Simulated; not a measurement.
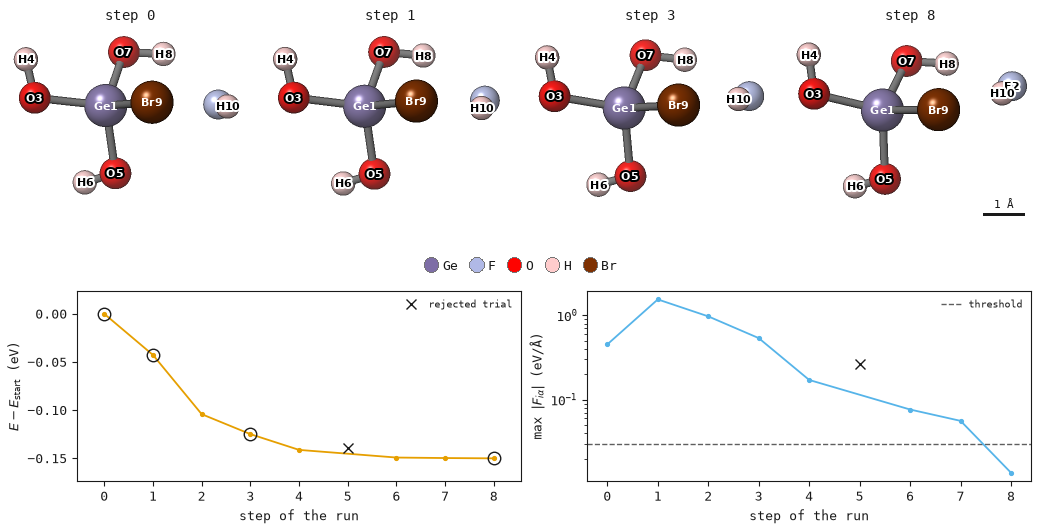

Frames of a relaxation of GeH4O3BrF, marked on the history of the run. Style: ball-and-stick. Shown from a free direction.

The run was meant to prepare an end point of a later path (reaction) calculation, from a guessed geometry; whether the relaxed structure still is that end point isn't judged here.

Level of theory: RKS PBE/def2-SVP. Set-up: no spin polarisation; force threshold 0.03 eV/Å; at most 50 steps.

**Describe the path.**

The atom that moves furthest after the best rigid fit is F2 (0.59 Å). By element the largest moves are F 0.59 Å, H 0.38 Å, Br 0.34 Å, O 0.29 Å, Ge 0.15 Å. Among the contacts that change: Br9–H10 2.741 → 2.290 Å, Ge1–Br9 2.386 → 2.358 Å, F2–H10 0.934 → 0.954 Å, O7–H8 0.981 → 0.990 Å. Bond angles that change, for instance: O7–Ge1–Br9 113.3° → 108.6°, O3–Ge1–Br9 109.7° → 112.9°, O3–Ge1–O7 105.0° → 107.6°. The energy falls by 0.150 eV in 7 accepted moves (8 points after the start). The largest force component goes from 0.45 to 0.014 eV/Å. The line search rejected the trial step at point 5 of the run, counted from 0. The run took 13 s on 4 threads of Intel(R) Xeon(R) 6975P-C (Granite Rapids) (shared host), peak memory 0.24 GiB. From step 0 to 1: F2 moves most (0.19 Å), energy −0.043 eV. From step 1 to 3: H10 moves most (0.24 Å), energy −0.082 eV. From step 3 to 8: F2 moves most (0.26 Å), energy −0.025 eV.
